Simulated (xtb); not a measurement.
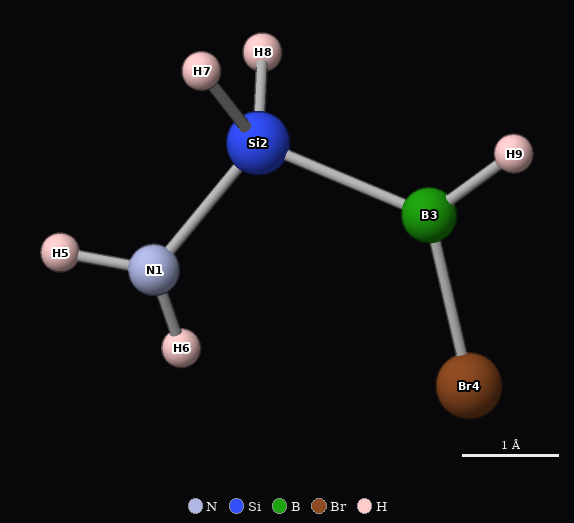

Figure 1. The starting structure (ball-and-stick view, seen at a tilt; atoms are numbered from 1 in the order of the input). Bond lengths as drawn: B–Br 1.86 Å, B–H 1.18 Å, B–Si 1.97 Å, H–N 1.01 Å, H–Si 1.47 to 1.48 Å and N–Si 1.73 Å.

**Run report: BSiNH5Br (charge +1), molecular dynamics (part 1 of 5)**

- system: BSiNH5Br, charge +1, multiplicity 2
- method: GFN0-xTB (xtb 6.7.1)

The geometry was optimised with GFN2-xTB.

**Input file (coord)**
```
$coord angs
    -0.1877200     0.8852500    -1.1645100  N
     0.6843400    -0.2404500    -0.1900900  Si
    -0.3480900    -0.5241200     1.4617100  B
    -2.1391600    -0.0281300     1.6029900  Br
     0.2008700     1.1899500    -2.0412200  H
    -1.1917600     0.8306000    -1.2386700  H
     1.9908100     0.4042900     0.0027700  H
     0.9706500    -1.5292900    -0.8667300  H
     0.1085700    -1.0345000     2.4167600  H
$end
```

**File xcontrol**
```
$md
   temp=700
   time=1
   step=1
   dump=40
   hmass=1
   shake=0
$end
```

Run on 1 thread of Intel Xeon (Granite Rapids), 16 GiB of memory available, shared host.

Launch command:
```bash
xtb coord --omd --gfn 0 --cycles 500 -I xcontrol --chrg 1 --uhf 1 --parallel 1 > xtb.out
```

**Log**
```
* xtb version 6.7.1
   ID    Z sym.   atoms
    1    7 N      1
    2   14 Si     2
    3    5 B      3
    4   35 Br     4
    5    1 H      5-9

           -------------------------------------------------
          |                Calculation Setup                |
           -------------------------------------------------

          program call               : xtb coord --omd --gfn 0 --cycles 500 -I xcontrol --chrg 1 --uhf 1 --parallel 1
          coordinate file            : coord
          omp threads                :                     1

           -------------------------------------------------
          |                 G F N 0 - x T B                 |
           -------------------------------------------------

      * Hamiltonian:
        H0-scaling (s, p, d)           2.000000    2.486800    2.270000
        zeta-weighting                 1.000000
      * Dispersion:
        s8                             2.850000
        a1                             0.800000
        a2                             4.600000
        s9                             0.000000
      * Repulsion:
        kExp                           1.500000
        rExp                           1.000000
      * Coulomb:
        alpha                          0.000000
        third order                    atomic
        anisotropic                    false
      * Polar bond correction:
        rad-shift                      0.053700
        strength                      -0.012900
        en-exp                         3.484700
        en-scale                       0.509700

          ...................................................
          :                      SETUP                      :
          :.................................................:
          :  # basis functions                  38          :
          :  # atomic orbitals                  36          :
          :  # shells                           20          :
          :  # electrons                        23          :
          :  electronic temp.          300.0000000     K    :
          :  accuracy                    1.0000000          :
          :  -> integral cutoff          0.2500000E+02      :
          :  -> integral neglect         0.1000000E-07      :
          ...................................................
  Checking positiv definite overlap ...  done.

         #    Occupation            Energy/Eh            Energy/eV
      -------------------------------------------------------------
         1        2.0000           -0.7320729             -19.9207
       ...           ...                  ...                  ...
         6        2.0000           -0.5023920             -13.6708
         7        2.0000           -0.4754200             -12.9368
         8        2.0000           -0.4619575             -12.5705
         9        2.0000           -0.4512817             -12.2800
        10        2.0000           -0.4354809             -11.8500
        11        2.0000           -0.4317830             -11.7494
        12        1.0000           -0.3842636             -10.4563 (HOMO)
        13                         -0.2808987              -7.6436 (LUMO)
        14                         -0.2185752              -5.9477
        15                         -0.1973415              -5.3699
        16                         -0.1884613              -5.1283
        17                         -0.1821481              -4.9565
       ...                                ...                  ...
        36                          0.8485047              23.0890
      -------------------------------------------------------------
                  HL-Gap            0.1033650 Eh            2.8127 eV
             Fermi-level            0.0000000 Eh            0.0000 eV

 EHT (total)                   0 d,  0 h,  0 min,  0.002 sec
 EHT setup                      ...        0 min,  0.000 sec (  2.388%)
 Coordination number            ...        0 min,  0.000 sec (  1.147%)
 EEQ model density              ...        0 min,  0.000 sec (  1.049%)
 D4 Dispersion                  ...        0 min,  0.000 sec (  4.086%)
 Integral evaluation            ...        0 min,  0.001 sec ( 29.799%)
 Cholesky factorization         ...        0 min,  0.000 sec (  1.172%)
 Zeroth order Hamiltonian       ...        0 min,  0.000 sec ( 10.608%)
 Gradient calculation           ...        0 min,  0.001 sec ( 45.688%)

         :::::::::::::::::::::::::::::::::::::::::::::::::::::
         ::                     SUMMARY                     ::
         :::::::::::::::::::::::::::::::::::::::::::::::::::::
         :: total energy             -10.746331505515 Eh    ::
         :: gradient norm              0.063833230471 Eh/a0 ::
         :: HOMO-LUMO gap              2.812704031425 eV    ::
         ::.................................................::
         :: H0 energy                -12.122497526875 Eh    ::
         :: repulsion energy           0.120052498216 Eh    ::
         :: electrostat energy         1.258030905933 Eh    ::
         :: -> Gsolv                   0.000000000000 Eh    ::
         ::    -> Gsasa                0.000000000000 Eh    ::
         ::    -> Gshift               0.000000000000 Eh    ::
         :: dispersion energy         -0.001917382789 Eh    ::
         :: short-range corr.         -0.000000000000 Eh    ::
         :: add. restraining           0.000000000000 Eh    ::
         :: total charge               1.000000000000 e     ::
         :::::::::::::::::::::::::::::::::::::::::::::::::::::

      -----------------------------------------------------------
     |                   =====================                   |
     |                        A N C O P T                        |
     |                   =====================                   |
     |               Approximate Normal Coordinate               |
     |                Rational Function Optimizer                |
      -----------------------------------------------------------
      -----------------------------------------------------------
     |                   =====================                   |
     |                        A N C O P T                        |
     |                   =====================                   |
     |               Approximate Normal Coordinate               |
     |                Rational Function Optimizer                |
      -----------------------------------------------------------

          ...................................................
          :                      SETUP                      :
          :.................................................:
          :   optimization level             loose          :
          :   max. optcycles                   500          :
          :   ANC micro-cycles                  20          :
          :   degrees of freedom                21          :
          :.................................................:
          :   RF solver                   davidson          :
          :   write xtbopt.log                true          :
          :   linear?                        false          :
          :   energy convergence         0.5000000E-04 Eh   :
          :   grad. convergence          0.4000000E-02 Eh/α :
          :   maxmium RF displ.          1.0000000          :
          :   Hlow (freq-cutoff)         0.1000000E-01      :
          :   Hmax (freq-cutoff)         5.0000000          :
          :   S6 in model hess.         20.0000000          :
          ...................................................

generating ANC from exact Hessian ...
Using Lindh-Hessian (1995)
 Shifting diagonal of input Hessian by    9.0550278223361820E-003
 Lowest  eigenvalues of input Hessian
    0.000000    0.000000    0.000000    0.000000    0.000000    0.000000
    0.010000    0.013047    0.014170    0.021148    0.024592    0.026541
    0.028669    0.031895    0.036122    0.052655    0.112931    0.131912
 Highest eigenvalues
    0.566393    0.673574    0.743470    0.808269    1.386865    1.569970

........................................................................
.............................. CYCLE    1 ..............................
........................................................................
     Diagonalization            ...        0 min,  0.000 sec
 * total energy  :   -10.7463315 Eh     change        0.0000000E+00 Eh
   gradient norm :     0.0638332 Eh/α   predicted     0.0000000E+00 (   0.00%)
   displ. norm   :     0.3342869 α      lambda       -0.1102283E-01
   maximum displ.:     0.2106770 α      in ANC's #5, #10, #11, ...

........................................................................
.............................. CYCLE    2 ..............................
........................................................................
     Diagonalization            ...        0 min,  0.000 sec
 * total energy  :   -10.7539892 Eh     change       -0.7657668E-02 Eh
   gradient norm :     0.0403010 Eh/α   predicted    -0.6127297E-02 ( -19.98%)
   displ. norm   :     0.2005619 α      lambda       -0.4847181E-02
   maximum displ.:     0.0958397 α      in ANC's #5, #18, #10, ...

........................................................................
.............................. CYCLE    3 ..............................
........................................................................
     Diagonalization            ...        0 min,  0.000 sec
 * total energy  :   -10.7572497 Eh     change       -0.3260497E-02 Eh
   gradient norm :     0.0204797 Eh/α   predicted    -0.2521081E-02 ( -22.68%)
   displ. norm   :     0.1390366 α      lambda       -0.1719353E-02
   maximum displ.:     0.0794282 α      in ANC's #18, #4, #3, ...

........................................................................
.............................. CYCLE    4 ..............................
........................................................................
     Diagonalization            ...        0 min,  0.000 sec
 * total energy  :   -10.7584985 Eh     change       -0.1248786E-02 Eh
   gradient norm :     0.0125144 Eh/α   predicted    -0.8762955E-03 ( -29.83%)
   displ. norm   :     0.2167795 α      lambda       -0.1420354E-02
   maximum displ.:     0.1055593 α      in ANC's #2, #18, #3, ...

........................................................................
.............................. CYCLE    5 ..............................
........................................................................
     Diagonalization            ...        0 min,  0.000 sec
 * total energy  :   -10.7596983 Eh     change       -0.1199874E-02 Eh
   gradient norm :     0.0111048 Eh/α   predicted    -0.7435523E-03 ( -38.03%)
   displ. norm   :     0.6547335 α      lambda       -0.4505663E-02
   maximum displ.:     0.3461387 α      in ANC's #18, #4, #13, ...

........................................................................
.............................. CYCLE    6 ..............................
........................................................................
     Diagonalization            ...        0 min,  0.000 sec
 * total energy  :   -10.7653464 Eh     change       -0.5648081E-02 Eh
   gradient norm :     0.0258639 Eh/α   predicted    -0.3218599E-02 ( -43.01%)
   displ. norm   :     0.8757659 α      lambda       -0.7110878E-02
   maximum displ.:     0.5196791 α      in ANC's #18, #13, #5, ...

........................................................................
.............................. CYCLE    7 ..............................
........................................................................
     Diagonalization            ...        0 min,  0.000 sec
 * total energy  :   -10.7649619 Eh     change        0.3845498E-03 Eh
   gradient norm :     0.0438902 Eh/α   predicted    -0.6282316E-02 (*******%)
   displ. norm   :     0.3779465 α      lambda       -0.5735145E-02
   maximum displ.:     0.2534906 α      in ANC's #3, #4, #2, ...

........................................................................
.............................. CYCLE    8 ..............................
........................................................................
     Diagonalization            ...        0 min,  0.000 sec
 * total energy  :   -10.7653962 Eh     change       -0.4343107E-03 Eh
   gradient norm :     0.0564945 Eh/α   predicted    -0.3277186E-02 ( 654.57%)
   displ. norm   :     0.2514019 α      lambda       -0.5982029E-02
   maximum displ.:     0.1131542 α      in ANC's #18, #7, #13, ...

........................................................................
.............................. CYCLE    9 ..............................
........................................................................
     Diagonalization            ...        0 min,  0.000 sec
 * total energy  :   -10.7686432 Eh     change       -0.3246989E-02 Eh
   gradient norm :     0.0209465 Eh/α   predicted    -0.3180058E-02 (  -2.06%)
   displ. norm   :     0.1896698 α      lambda       -0.1916787E-02
   maximum displ.:     0.1317337 α      in ANC's #10, #7, #6, ...

........................................................................
.............................. CYCLE   10 ..............................
........................................................................
     Diagonalization            ...        0 min,  0.000 sec
 * total energy  :   -10.7692379 Eh     change       -0.5947090E-03 Eh
   gradient norm :     0.0162167 Eh/α   predicted    -0.9928709E-03 (  66.95%)
   displ. norm   :     0.2085672 α      lambda       -0.9920230E-03
   maximum displ.:     0.1214738 α      in ANC's #2, #5, #1, ...

........................................................................
.............................. CYCLE   11 ..............................
........................................................................
     Diagonalization            ...        0 min,  0.000 sec
 * total energy  :   -10.7697535 Eh     change       -0.5156598E-03 Eh
   gradient norm :     0.0127833 Eh/α   predicted    -0.5175876E-03 (   0.37%)
   displ. norm   :     0.2744527 α      lambda       -0.8687846E-03
   maximum displ.:     0.1423559 α      in ANC's #5, #18, #6, ...

........................................................................
.............................. CYCLE   12 ..............................
........................................................................
     Diagonalization            ...        0 min,  0.000 sec
 * total energy  :   -10.7704376 Eh     change       -0.6840628E-03 Eh
   gradient norm :     0.0104278 Eh/α   predicted    -0.4671107E-03 ( -31.72%)
   displ. norm   :     0.7060338 α      lambda       -0.1708259E-02
   maximum displ.:     0.3595572 α      in ANC's #18, #5, #6, ...
```

The xtb run behind this (9 atoms in its input) needed 1.2 s (wall time) on one thread of Intel Xeon 6975P-C (Granite Rapids). The machine was shared with other jobs.
